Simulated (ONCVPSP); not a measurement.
Pseudopotential generation, with input and output: Sr

System: strontium (Sr, Z = 38), core [Kr], reference valence 5s2, valence charge 2.
Method: ONCV potential, PBE, scalar-relativistic, made with ONCVPSP 4.0.1.

**Input**
```
# ATOM AND REFERENCE CONFIGURATION
# atsym  z   nc   nv     iexc    psfile
  Sr 38.00    8    1        4      upf
#
#   n    l    f
    1    0    2.00
    2    0    2.00
    2    1    6.00
    3    0    2.00
    3    1    6.00
    3    2   10.00
    4    0    2.00
    4    1    6.00
    5    0    2.00
#
# PSEUDOPOTENTIAL AND OPTIMIZATION
# lmax
    2
#
#   l,   rc,      ep,       ncon, nbas, qcut
    0    3.55    0.00    3    7    2.20
    1    3.55    0.37    4    7    2.50
    2    3.30    0.35    4    7    2.50
#
# LOCAL POTENTIAL
# lloc, lpopt,  rc(5),   dvloc0
    4    5    2.20    4.00
#
# VANDERBILT-KLEINMAN-BYLANDER PROJECTORs
# l, nproj, debl
    0    2    3.50
    1    2    2.90
    2    2    2.10
#
# MODEL CORE CHARGE
# icmod, fcfact, rcfact
    3    2.50    1.45
#
# LOG DERIVATIVE ANALYSIS
# epsh1, epsh2, depsh
   -2.00    5.00    0.02
#
# OUTPUT GRID
# rlmax, drl
    6.00    0.01
#
# TEST CONFIGURATIONS
# ncnf
    4
# nvcnf
#   n    l    f
    1
    5    0    1.00
#
    1
    5    0    1.50
#
    2
    5    0    1.00
    5    1    1.00
#
    2
    5    0    0.00
    4    2    1.00
#
```

Hardware: 1 CPU thread, shared host.

Launched with:
```bash
oncvpsp.x < Sr.dat > Sr.out
```

**Output (extracts)**
```
ONCVPSP  (Optimized Norm-Conservinng Vanderbilt PSeudopotential)
scalar-relativistic version 4.0.1

#   n    l    f        energy (Ha)
    1    0    2.00    -5.8568928E+02
    2    0    2.00    -7.9306058E+01
    2    1    6.00    -7.0466507E+01
    3    0    2.00    -1.2266173E+01
    3    1    6.00    -9.4134686E+00
    3    2   10.00    -4.7044724E+00
    4    0    2.00    -1.5030625E+00
    4    1    6.00    -8.3869822E-01
    5    0    2.00    -1.2958662E-01

Reference configufation results
  iterations    20
  all-electron total energy (Ha)   -3.17949285D+03

Begin loop to  construct optimized pseudo wave functions
and semi-local pseudopoentials for all angular momenta

   Wellstate for l =  0  n =  9
     eigenvalue =   3.3704
     asymptotic potential =   3.8704
     half-point radius =  5.9331

Calculating optimized projector #   1

 for l=   0

    Fraction of norm inside rc  0.335508
    Optimizing pswf for qcut=   2.20 a_B^-1,  ecut=   2.42 Ha
    Residual kinetic energy error=  2.12D-05 Ha

    Energy error per electron        Cutoff
         Ha          eV             Ha
         0.01000     0.27211        0.78
         0.00100     0.02721        1.47
         0.00010     0.00272        2.15
         0.00001     0.00027        3.54

Calculating optimized projector #   2

 for l=   0

    Fraction of norm inside rc  0.170803
    Optimizing pswf for qcut=   2.20 a_B^-1,  ecut=   2.42 Ha
    Residual kinetic energy error=  2.63D-01 Ha

    Energy error per electron        Cutoff
         Ha          eV             Ha
         0.01000     0.27211       13.61
         0.00100     0.02721       24.47
         0.00010     0.00272       51.68

WARNING wellstate: moderately localized bound state found for n= 5 l=  1
WARNING scattering state with energy  0.05000000
WARNING will be used for the first projector

   Wellstate for l =  1  n =  5
     eigenvalue =   0.0500
     asymptotic potential =   0.5500
     half-point radius =  5.8162

   Wellstate for l =  1  n =  9
     eigenvalue =   2.9500
     asymptotic potential =   3.4500
     half-point radius =  6.5185

Calculating optimized projector #   1

 for l=   1

    Fraction of norm inside rc  0.336935
    Optimizing pswf for qcut=   2.51 a_B^-1,  ecut=   3.14 Ha
    Residual kinetic energy error=  2.02D-04 Ha

    Energy error per electron        Cutoff
         Ha          eV             Ha
         0.01000     0.27211        0.67
         0.00100     0.02721        1.75
         0.00010     0.00272        6.09
         0.00001     0.00027       11.57

Calculating optimized projector #   2

 for l=   1

    Fraction of norm inside rc  0.177404
    Optimizing pswf for qcut=   2.51 a_B^-1,  ecut=   3.14 Ha
    Residual kinetic energy error=  1.53D-01 Ha

    Energy error per electron        Cutoff
         Ha          eV             Ha
         0.01000     0.27211        7.43
         0.00100     0.02721       14.12
         0.00010     0.00272       16.37
         0.00001     0.00027       19.41

WARNING wellstate: localized bound state found for n= 4 l= 2
WARNING this state with energy -0.04709153
WARNING will be used for the first projector

   Wellstate for l =  2  n =  7
     eigenvalue =   2.0529
     asymptotic potential =   2.5529
     half-point radius =  5.6032

Calculating optimized projector #   1

 for l=   2

    Fraction of norm inside rc  0.544746
    Optimizing pswf for qcut=   2.50 a_B^-1,  ecut=   3.13 Ha
    Residual kinetic energy error=  2.30D-02 Ha

    Energy error per electron        Cutoff
         Ha          eV             Ha
         0.01000     0.27211        4.11
         0.00100     0.02721       13.46
         0.00010     0.00272       16.50
         0.00001     0.00027       22.33

Calculating optimized projector #   2

 for l=   2

    Fraction of norm inside rc  0.243607
    Optimizing pswf for qcut=   2.50 a_B^-1,  ecut=   3.13 Ha
    Residual kinetic energy error=  7.86D-01 Ha

    Energy error per electron        Cutoff
         Ha          eV             Ha
         0.01000     0.27211       10.15
         0.00100     0.02721       19.25
         0.00010     0.00272       22.69
         0.00001     0.00027       29.24

Construct Vanderbilt / Kleinmman-Bylander projectors

B matrix Hermiticity error, ll=   0
   1   2   -4.3812E-05

  Orthonormal projector coefficients  2.8751E+00  6.1815E-01

B matrix Hermiticity error, ll=   1
   1   2   -4.2774E-05

  Orthonormal projector coefficients  2.2282E+00  5.1584E-01

B matrix Hermiticity error, ll=   2
   1   2    4.0911E-05

  Orthonormal projector coefficients -2.1113E+00 -8.9213E-01

Model core correction analysis
  based on d2Exc/dn_idn_j

d2excae - all-electron derivatives

   -2.721334D-02

d2excps - pseudofunction derivatives with no core correction

   -3.062114D-02

rms 2nd derivative error    3.407795E-03

rmatch, rhocmatch    2.8882    0.0551

Teter function model core charge with specified parameters

d2excps - pseudofunction derivatives with core correction

   -2.640138D-02

rms 2nd derivative error    8.119660E-04

Pseudoatom total energy   -0.620095

Diagnostic tests using Vanderbilt-Kleinman-Bylander pseudopotentials
  1 or more projectors used as specified by nproj input data

   l    rcore       rmatch      e in        delta e   norm test  slope test

   0   3.5609354   3.6690531  -0.1295866   0.0000030   0.9999834   0.9984598
   0   3.5609354   3.6690531   3.3704134  -0.0005116   0.9990884   0.9990884

   1   3.5609354   3.6690531   0.0500000   0.0000005   1.0000181   1.0000181
   1   3.5609354   3.6690531   2.9500000   0.0000091   1.0000813   1.0000813

   2   3.3142733   3.4149019  -0.0470915   0.0000001   1.0000128   1.0000109
   2   3.3142733   3.4149019   2.0529085   0.0000005   1.0000386   1.0000386

 Testing for bound ghosts
   n   l    E NL Schr. Eq   E Basis Diag.   E Cutoff

   1   0       -0.129584       -0.128560     14.70

   2   1       -0.047416       -0.040224     17.35

   3   2       -0.047091       -0.045013     23.44

 Testing for highly-localized positive-energy ghosts
       l    <radius>/rc     E Basis Diag.   E Cutoff

       0        0.360914        3.480227     14.70  WARNING - GHOST(+)

Test configuration 0

   n   l     f        eae           eps        diff
   1   0  2.0000 -585.68928267
   2   0  2.0000  -79.30605834
   2   1  6.0000  -70.46650741
   3   0  2.0000  -12.26617313
   3   1  6.0000   -9.41346860
   3   2 10.0000   -4.70447241
   4   0  2.0000   -1.50306254
   4   1  6.0000   -0.83869822
   5   0  2.0000   -0.12958662   -0.12958360    3.02D-06

    Total energies and differences
      AE_ref= -3.17949285D+03  AE_tst= -3.17949285D+03  dif=  0.00D+00
      PS_ref= -6.20094559D-01  PS_tst= -6.20094559D-01  dif= -1.11D-15
      PSP excitation error=  1.11D-15

Test configuration 1

   n   l     f        eae           eps        diff
   1   0  2.0000 -585.92572356
   2   0  2.0000  -79.54203432
   2   1  6.0000  -70.70250960
   3   0  2.0000  -12.50169746
   3   1  6.0000   -9.64896397
   3   2 10.0000   -4.93992021
   4   0  2.0000   -1.73573789
   4   1  6.0000   -1.06992142
   5   0  1.0000   -0.30679261   -0.30835206   -1.56D-03

    Total energies and differences
      AE_ref= -3.17949285D+03  AE_tst= -3.17927657D+03  dif=  2.16D-01
      PS_ref= -6.20094559D-01  PS_tst= -4.03080078D-01  dif=  2.17D-01
      PSP excitation error= -7.33D-04

Test configuration 2

   n   l     f        eae           eps        diff
   1   0  2.0000 -585.80116947
   2   0  2.0000  -79.41776390
   2   1  6.0000  -70.57822329
   3   0  2.0000  -12.37770295
   3   1  6.0000   -9.52498716
   3   2 10.0000   -4.81597225
   4   0  2.0000   -1.61349421
   4   1  6.0000   -0.94857998
   5   0  1.5000   -0.21536477   -0.21603425   -6.69D-04

    Total energies and differences
      AE_ref= -3.17949285D+03  AE_tst= -3.17940689D+03  dif=  8.60D-02
      PS_ref= -6.20094559D-01  PS_tst= -5.33981861D-01  dif=  8.61D-02
      PSP excitation error= -1.51D-04

Test configuration 3

   n   l     f        eae           eps        diff
   1   0  2.0000 -585.73898845
   2   0  2.0000  -79.35576002
   2   1  6.0000  -70.51616158
   3   0  2.0000  -12.31586684
   3   1  6.0000   -9.46313869
   3   2 10.0000   -4.75411860
   4   0  2.0000   -1.55170364
   4   1  6.0000   -0.88632070
   5   0  1.0000   -0.15363416   -0.15403977   -4.06D-04
   5   1  1.0000   -0.06708631   -0.06729345   -2.07D-04

    Total energies and differences
      AE_ref= -3.17949285D+03  AE_tst= -3.17940836D+03  dif=  8.45D-02
      PS_ref= -6.20094559D-01  PS_tst= -5.35572986D-01  dif=  8.45D-02
      PSP excitation error= -2.56D-05

Test configuration 4

   n   l     f        eae           eps        diff
   1   0  2.0000 -585.85335433
   2   0  2.0000  -79.46328253
   2   1  6.0000  -70.62426484
   3   0  2.0000  -12.42394210
   3   1  6.0000   -9.57115197
   3   2 10.0000   -4.86157352
   4   0  2.0000   -1.66021595
   4   1  6.0000   -0.99956011
   4   2  1.0000   -0.20459020   -0.21181069   -7.22D-03

    Total energies and differences
      AE_ref= -3.17949285D+03  AE_tst= -3.17921175D+03  dif=  2.81D-01
      PS_ref= -6.20094559D-01  PS_tst= -3.43597571D-01  dif=  2.76D-01
      PSP excitation error=  4.61D-03
```

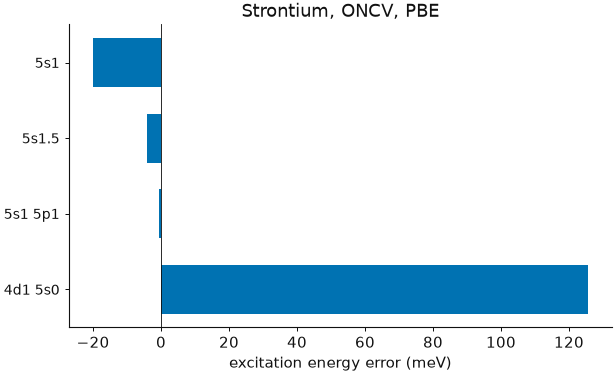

*Errors, all-electron minus pseudo, of the energies of valence configurations relative to the unpolarised reference 5s2.*

- Worst configuration: 4d1 5s0 (charge +1): the error is +125 meV on an all-electron energy of +7.65 eV relative to the reference, or 1.6 %.
- Errors in meV: 5s1: -20; 5s1.5: -4.1; 5s1 5p1: -0.7; 4d1 5s0: +125.

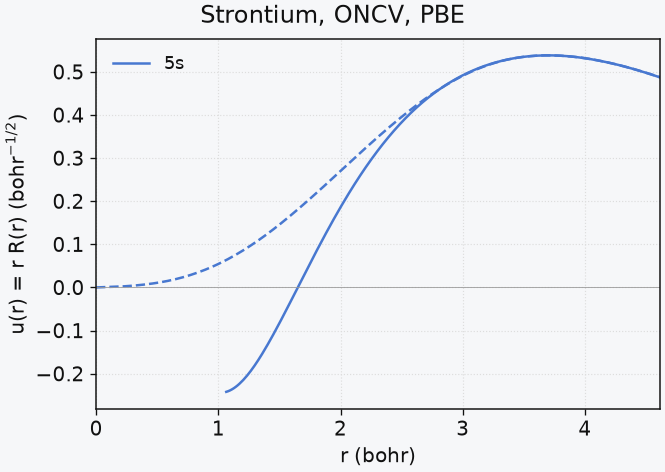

*All-electron valence functions (solid) with their pseudo partners (dashed). The innermost oscillations of some all-electron curves aren't drawn. Reference configuration 5s2.*

- Matching radii: 5s at 3.55 bohr. The curves merge smoothly, so the plot gives these only roughly.
- Nodes of the pseudo-waves: 5s has no node.
- Cutoffs needed: 1.5 Ha (loose) and 2.1 Ha (tight), as the cutoffs at which the residual kinetic energy of the hardest occupied pseudo-wave falls to 1 and 0.1 mHa per electron.

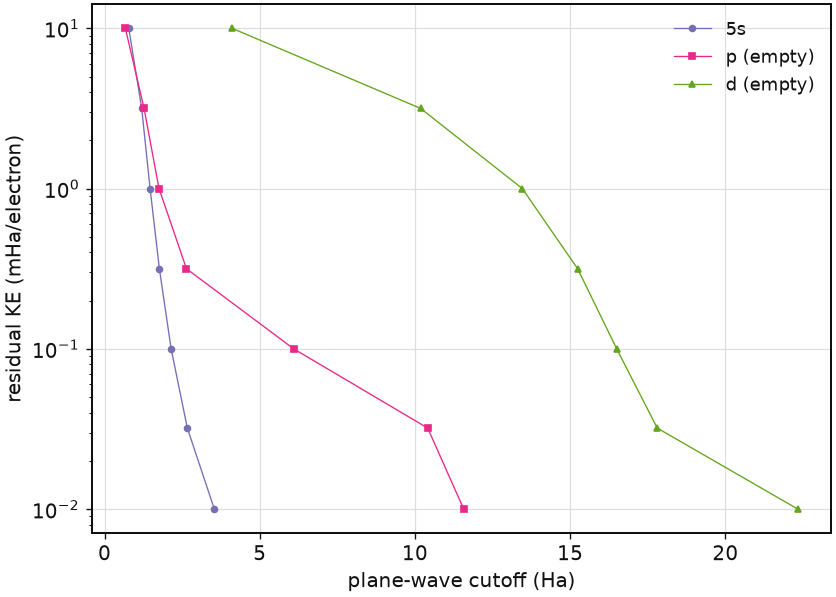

*Residual kinetic energy of the pseudo-waves (the first of each channel, and further valence shells) beyond the plane-wave cutoff, as the generator prints it.*

- Cutoffs for 1 mHa per electron: d (empty): 13 Ha; p (empty): 1.8 Ha; 5s: 1.5 Ha.
- Hardest wave at 1 mHa per electron: d (empty), with rc = 3.30 bohr and qcut = 2.5 1/bohr. The optimisation minimises, but can't always remove, the kinetic energy above qcut²/2 = 3.1 Ha, and a larger rc would as a rule soften the wave at some cost in transferability.
- Cutoffs for the occupied states: 1.5 Ha for 1 mHa and 2.1 Ha for 0.1 mHa per electron. The first is set by 5s.

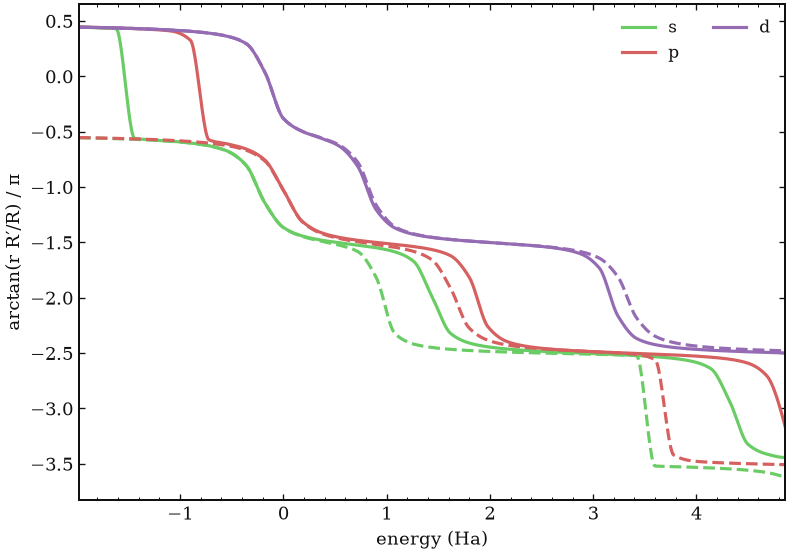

*Unwrapped phase arctan(r R′/R) in units of π against energy, all-electron (solid) and pseudo (dashed); the pseudo phase is matched to the all-electron one at the reference energy. Here R(r) is the radial function. A near-vertical step is a level narrower than the spacing of the points behind the curves. Not drawn: f: not judged.*

- Ghost states: Going away from the reference energies, the phases part by more than π/2 in: s at about 1.0 Ha (above its reference energy, pseudo phase lower); s at about -1.5 Ha (below its reference energy, pseudo phase lower, at the 4s core level, which only the all-electron atom has); p at about 3.7 Ha (above its reference energy, pseudo phase lower); p at about -0.8 Ha (below its reference energy, pseudo phase lower, at the 4p core level, which only the all-electron atom has). Such a step is either a state that only one of the two atoms has or an ordinary level shifted in energy. The separate test gives: no bound ghost flagged; GHOST(+) flagged for s at 94.7 eV.
- Range over which the phases agree within 0.05 rad: s: between about -1.5 and 0.5 Ha; p: between about -0.5 and 0.8 Ha; d: up to about 0.6 Ha.

**Key numbers**

- outcome: generated
- cutoffs needed: 1.5 Ha and 2.1 Ha (the cutoffs at which the residual kinetic energy of the hardest occupied pseudo-wave falls to 1 and 0.1 mHa per electron); the channels without a valence shell are harder: d needs 13 Ha for 1 mHa
- ghost test: no bound ghost flagged; GHOST(+) flagged for s at 94.7 eV
- largest excitation error: +125 meV (all-electron minus pseudo) for 4d1 5s0, out of 4 test configurations
- rms error of d²Exc/dni dnj: 3.41 mHa without and 0.81 mHa with the model core
- range over which the phases arctan(r R′/R) at the test radius agree within 0.05 rad (a looser test near the poles than one of phase shifts): s: between about -1.5 and 0.5 Ha; p: between about -0.5 and 0.8 Ha; d: up to about 0.6 Ha; f: not judged, local potential alone
- wall time: 5.8 s

**Notes**

Warnings of the program, in the generation or the tests: wellstate: localized bound state found for n= 4 l= 2; wellstate: moderately localized bound state found for n= 5 l= 1.
